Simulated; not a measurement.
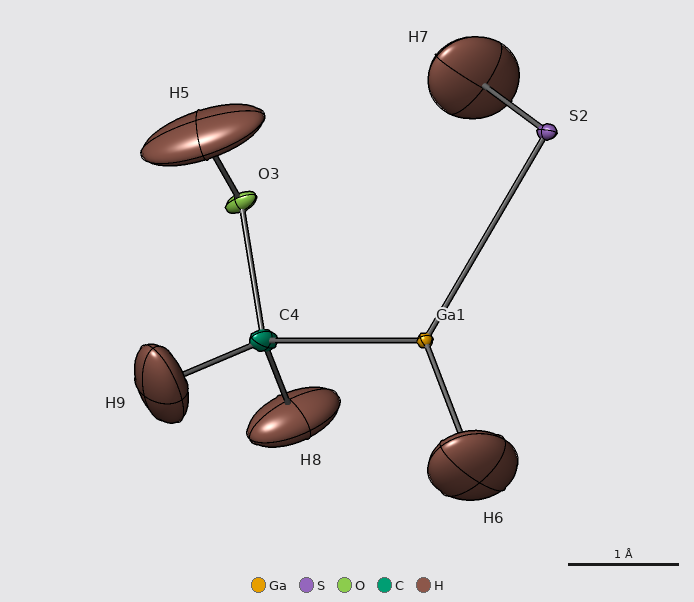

Displacement ellipsoids at the 50 % level, enlarged 1.5 times, from the internal vibrations of the free molecule (harmonic, no overall translation or rotation; no half-axis is drawn under 0.075 Å). Vibrations computed with RKS PBE0-D4/def2-TZVP. Temperature: 0 K (zero-point motion alone).

### Which atom has the largest mean-square displacement?

H5, with U_eq = 0.0306 Å².

### Does H5 move more along its bond or across it?

Across it: the root-mean-square amplitude is 0.078 Å along the bond and up to 0.257 Å across, since bending and torsion are softer than stretching.

Give the displacement parameters, one line for each set of equivalent atoms.

```
atom  U_eq (Å²)   rms amplitudes (Å)
 Ga1    0.00032  0.014, 0.014, 0.024
  S2     0.0012  0.020, 0.029, 0.047
  O3     0.0028  0.037, 0.041, 0.072
  C4     0.0028  0.039, 0.048, 0.068
  H5     0.0306  0.074, 0.141, 0.257
  H6     0.0260  0.094, 0.170, 0.201
  H7     0.0276  0.087, 0.173, 0.213
  H8     0.0215  0.085, 0.128, 0.202
  H9     0.0217  0.088, 0.128, 0.203
```

Cost: the PBE0-D4/def2-TZVP vibrational analysis behind this (9 atoms in its input) took 2.2 min of wall time on 4 threads (processor not recorded). The program was a development build.
